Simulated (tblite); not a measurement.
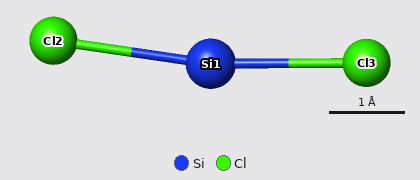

The structure as given in the input (ball-and-stick view, seen at a tilt; atoms are numbered from 1 in the order of the input). Bond lengths as drawn: Cl–Si 2.12 to 2.14 Å.

# SiCl2: geometry relaxation

System: SiCl2, multiplicity 3, SMILES Cl[Si]Cl.
Method: GFN2-xTB geometry optimisation, gas phase (tblite 0.8.0).

Input
```
{"job": {"kind": "relax", "xc": "GFN2-xTB", "basis": "xTB"}, "charge": 0, "multiplicity": 3}
Si    -0.493966     0.348066    -0.928268
Cl     0.106241     1.787934    -2.397452
Cl    -1.124145    -0.784972     0.749984
```

The first line tells a small driver script what to run in tblite; the rest is the geometry in Å.

Machine: 1 CPU thread, shared host.

Launch command:
```bash
OMP_NUM_THREADS=1 python <driver script> task.json out
```

Log
```
step      E/eV     max force
  0    -292.92971    0.547
  1    -292.93711    0.536
  2    -292.99694    0.681
  3    -293.00574    0.595
  4    -293.03980    0.415
  5    -293.11088    0.877
  6    -293.21791    1.422
  7    -293.30483    1.120
  8    -293.33058    0.735
  9    -293.34767    0.460
 10    -293.35751    0.139
 11    -293.35816    0.022
 12    -293.35820    0.010
 13    -293.35820    0.000
```

Trajectory as extended XYZ (Å, eV, eV/Å), 14 frames, from step=0 to step=13
```
3
Properties=species:S:1:pos:R:3:forces:R:3 step=0 energy=-292.92971
Si   -0.4940    0.3481   -0.9283    0.0880  -0.3460  -0.4140
Cl    0.1062    1.7879   -2.3975    0.0170   0.2930   0.0500
Cl   -1.1241   -0.7850    0.7500   -0.1040   0.0540   0.3640
3
Properties=species:S:1:pos:R:3:forces:R:3 step=1 energy=-292.93711
Si   -0.4927    0.3431   -0.9342    0.0780  -0.3610  -0.3880
Cl    0.1065    1.7921   -2.3967    0.0060   0.2700   0.0760
Cl   -1.1256   -0.7842    0.7552   -0.0840   0.0910   0.3120
3
Properties=species:S:1:pos:R:3:forces:R:3 step=2 energy=-292.99694
Si   -0.4705    0.2428   -1.0435   -0.0450  -0.2550   0.0580
Cl    0.1086    1.8685   -2.3765   -0.1460  -0.2030   0.4100
Cl   -1.1500   -0.7602    0.8443    0.1910   0.4580  -0.4670
3
Properties=species:S:1:pos:R:3:forces:R:3 step=3 energy=-293.00574
Si   -0.4731    0.2502   -1.0322   -0.0290  -0.2930  -0.0080
Cl    0.1069    1.8587   -2.3742   -0.1310  -0.1400   0.3830
Cl   -1.1456   -0.7579    0.8306    0.1600   0.4330  -0.3750
3
Properties=species:S:1:pos:R:3:forces:R:3 step=4 energy=-293.03980
Si   -0.4776    0.2432   -1.0200    0.0330  -0.3420  -0.2320
Cl    0.0971    1.8388   -2.3491   -0.1020  -0.0050   0.3360
Cl   -1.1314   -0.7309    0.7934    0.0690   0.3470  -0.1040
3
Properties=species:S:1:pos:R:3:forces:R:3 step=5 energy=-293.11088
Si   -0.4781    0.1764   -1.0423    0.2240  -0.2210  -0.8190
Cl    0.0717    1.8217   -2.2712   -0.0930   0.0800   0.3350
Cl   -1.1055   -0.6471    0.7377   -0.1310   0.1410   0.4840
3
Properties=species:S:1:pos:R:3:forces:R:3 step=6 energy=-293.21791
Si   -0.4687    0.0481   -1.1194    0.4260   0.1800  -1.3450
Cl    0.0356    1.8231   -2.1510   -0.1270  -0.1480   0.3660
Cl   -1.0787   -0.5202    0.6947   -0.2990  -0.0320   0.9790
3
Properties=species:S:1:pos:R:3:forces:R:3 step=7 energy=-293.30483
Si   -0.4549   -0.0721   -1.2081    0.3390   0.5070  -0.9390
Cl    0.0044    1.8329   -2.0446   -0.1520  -0.5000   0.3220
Cl   -1.0614   -0.4098    0.6770   -0.1870  -0.0070   0.6170
3
Properties=species:S:1:pos:R:3:forces:R:3 step=8 energy=-293.33058
Si   -0.4423   -0.1452   -1.2759    0.1690   0.6320  -0.3340
Cl   -0.0200    1.8278   -1.9657   -0.1250  -0.6050   0.1970
Cl   -1.0496   -0.3316    0.6659   -0.0440  -0.0280   0.1370
3
Properties=species:S:1:pos:R:3:forces:R:3 step=9 energy=-293.34767
Si   -0.4405   -0.1210   -1.2731    0.1070   0.3930  -0.2130
Cl   -0.0189    1.8162   -1.9736   -0.0880  -0.3930   0.1490
Cl   -1.0525   -0.3442    0.6710   -0.0190   0.0000   0.0640
3
Properties=species:S:1:pos:R:3:forces:R:3 step=10 energy=-293.35751
Si   -0.4345   -0.1010   -1.2857   -0.0360  -0.1060   0.0820
Cl   -0.0261    1.7903   -1.9590    0.0170   0.0900  -0.0230
Cl   -1.0513   -0.3383    0.6690    0.0200   0.0160  -0.0590
3
Properties=species:S:1:pos:R:3:forces:R:3 step=11 energy=-293.35816
Si   -0.4354   -0.1088   -1.2856   -0.0020   0.0140   0.0130
Cl   -0.0263    1.7942   -1.9569   -0.0040  -0.0180   0.0080
Cl   -1.0502   -0.3344    0.6667    0.0070   0.0040  -0.0210
3
Properties=species:S:1:pos:R:3:forces:R:3 step=12 energy=-293.35820
Si   -0.4354   -0.1090   -1.2858   -0.0020   0.0030   0.0070
Cl   -0.0268    1.7933   -1.9555   -0.0010  -0.0050   0.0030
Cl   -1.0497   -0.3332    0.6656    0.0030   0.0020  -0.0090
3
Properties=species:S:1:pos:R:3:forces:R:3 step=13 energy=-293.35820
Si   -0.4354   -0.1094   -1.2859    0.0000   0.0000   0.0000
Cl   -0.0271    1.7928   -1.9547    0.0000   0.0000   0.0000
Cl   -1.0494   -0.3324    0.6648    0.0000   0.0000   0.0000
```

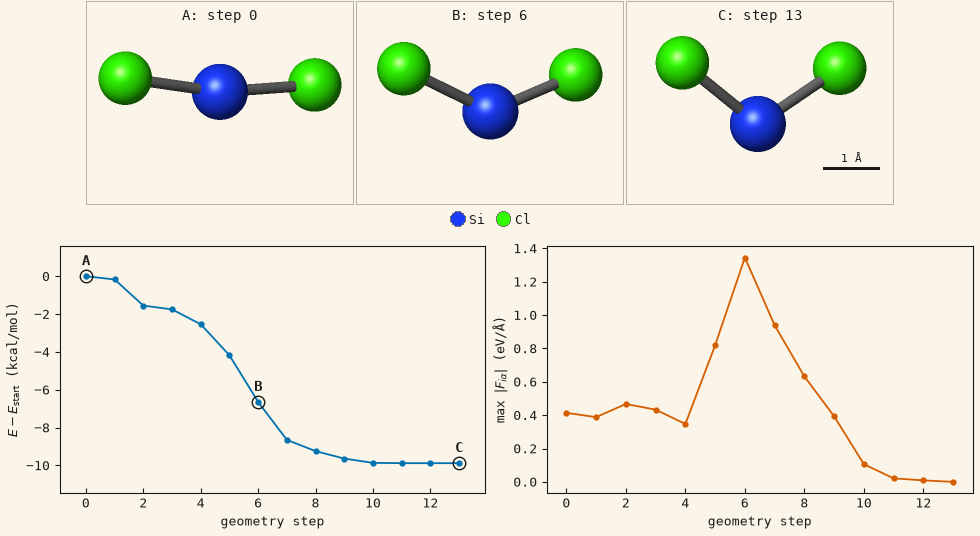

Frames of the relaxation (ball-and-stick view, seen at a tilt) above the curves, on which the letters mark them (steps are counted from 0).

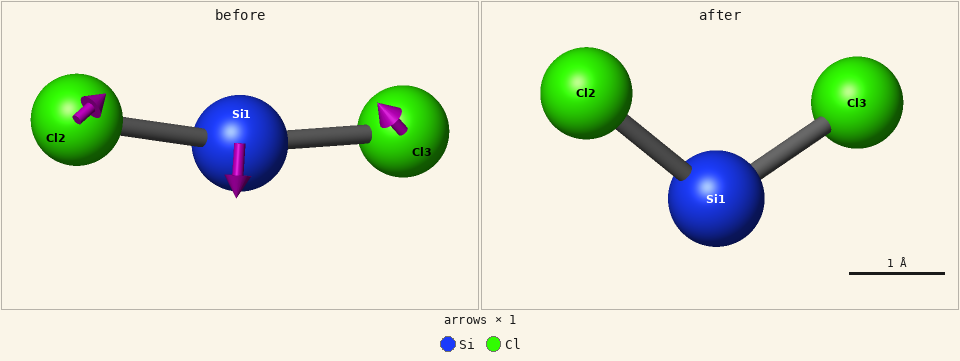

Before (left) and after (right) the relaxation, at one scale (ball-and-stick view, seen at a tilt). The pink arrows give the displacements, at true length. The largest move after the best rigid fit is that of Si1, 0.58 Å. Largest moves by element: Si 0.58 Å, Cl 0.47 Å. Among the contacts that change: Si1–Cl2 2.143 → 2.057 Å, Si1–Cl3 2.121 → 2.057 Å. Among the angles that change: Cl2–Si1–Cl3 170.0° → 117.9°. Over 13 geometry steps the energy falls by 9.88 kcal/mol. Largest force component: 0.41 eV/Å at the start, under 0.0001 eV/Å at the end. (Atoms are counted from 1 in the order of the input.)

Results in brief

```tsv
quantity	value
outcome	converged
total energy	−293.3582 eV
peak memory	0.23 GiB
```

Timing: the GFN2-xTB geometry optimisation behind this (3 atoms in its input) took 0.16 s of wall time on one thread of Arm Neoverse V1. The machine was shared with other jobs, which can slow a run.
